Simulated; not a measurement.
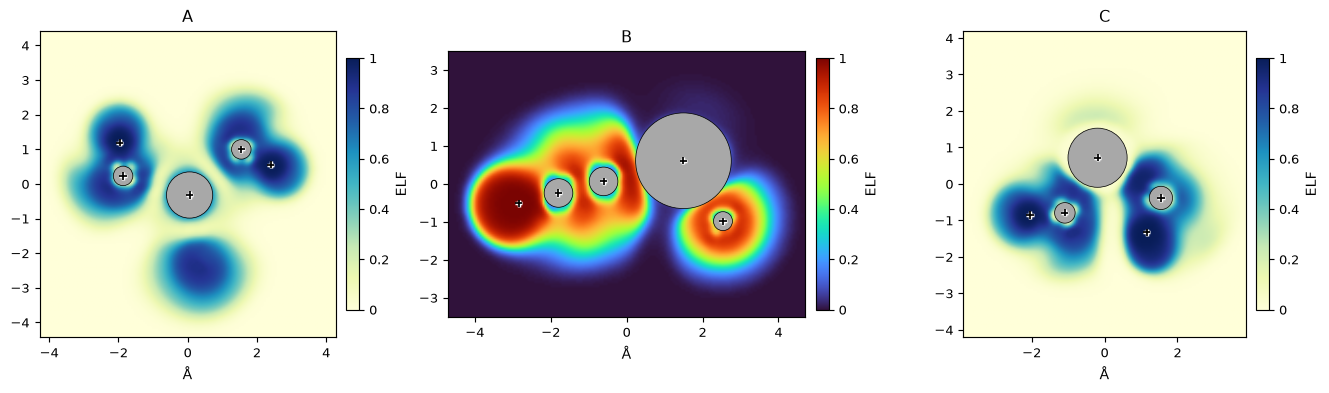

The electron localisation function of 3 systems, each on a plane through atoms (crosses mark nuclei in the plane; grey discs cover the cores).

These are results of isolated molecule in a Gaussian basis; Kohn-Sham density functional theory, functional PBE0, not measurements.

System 1: C2H10AlNO (SMILES [CH3][Al-]([CH3])([NH3+])[OH]), the plane of atoms Al3, N4 and H14. Geometry: PBE0-D4/def2-SVP.

```xyz
15

C     0.3344    1.2808    0.0316
C    -2.9284    0.6517    0.7286
Al   -1.0306    0.5692    1.2690
N    -0.9250    1.8258    2.8941
O    -0.5501   -0.7509    2.3251
H     1.3329    1.3570    0.4973
H     0.4557    0.6332   -0.8547
H     0.0736    2.2815   -0.3574
H    -3.1496   -0.0598   -0.0866
H    -3.2179    1.6479    0.3487
H    -3.6175    0.3996    1.5540
H    -1.8090    2.2501    3.1728
H    -0.2190    2.5584    2.8310
H    -0.6405    1.1599    3.6178
H    -0.4374   -1.6560    2.0338
```

System 2: H5InO4 (SMILES [OH][In-]([OH])([OH])[OH2+]), the plane of atoms In1, O2 and H6. Geometry: PBE0-D4/def2-SVP; core potentials replace the inner electrons of In.

```yaml
atoms:
  - { symbol: In, position_ang: [-1.2692, -0.8086, 1.3448] }
  - { symbol: O, position_ang: [0.4808, -1.7649, 1.2143] }
  - { symbol: O, position_ang: [-2.8954, -2.0448, 1.2331] }
  - { symbol: O, position_ang: [-1.4191, 1.0666, 2.0015] }
  - { symbol: O, position_ang: [-1.8929, -1.0213, -0.8828] }
  - { symbol: H, position_ang: [1.2107, -1.2264, 1.5400] }
  - { symbol: H, position_ang: [-2.8031, -2.8786, 1.7059] }
  - { symbol: H, position_ang: [-2.3434, 1.3301, 2.0787] }
  - { symbol: H, position_ang: [-1.2245, -1.5301, -1.3601] }
  - { symbol: H, position_ang: [-2.5184, -1.6849, -0.4913] }
```

System 3: C2HF3Hf (SMILES C#[C][Hf]([F])([F])[F]), the plane of atoms C2, Hf6 and F4. Geometry: PBE0-D4/def2-SVP; core potentials replace the inner electrons of Hf.

```xyz
7

C     1.6724   -0.8697    0.8254
C     0.6443   -0.4376    0.3173
F    -2.3683   -1.1248   -0.8844
F    -0.7408    1.1736   -2.2275
F    -1.9668    1.5834    0.6121
Hf   -1.1808    0.3292   -0.5816
H     2.5766   -1.2495    1.2718
```

Match each panel to its system.

Panel A is system 2, H5InO4: the plane holds In, O and H. In–O (1.99 Å): the ELF peaks at about 0.85 in the valence shell of O, 0.6 Å from its nucleus, and drops to about 0.15 between the two atoms. Panel B is system 3, C2HF3Hf: the plane holds C, F, Hf and H. C–C (1.23 Å): the ELF peaks at about 0.85 between the atoms; a multiple bond. Panel C is system 1, C2H10AlNO: the plane holds Al, N, O and H. Al–O (1.76 Å): the ELF peaks at about 0.90 in the valence shell of O, 0.6 Å from its nucleus, and is about 0.40 at the midpoint.

Cost: 3 timed runs behind this (inputs of 7 to 15 atoms) took 5.1 to 11 s of wall time each, on 2 threads of Arm Neoverse V2. Launch command: `dft run input.yaml --threads 2 --pin off --max-ram 5220MiB --events-out events.jsonl --progress --plain --runs-dir runs`. The hosts were shared, so the times are rough. The program was a development build.
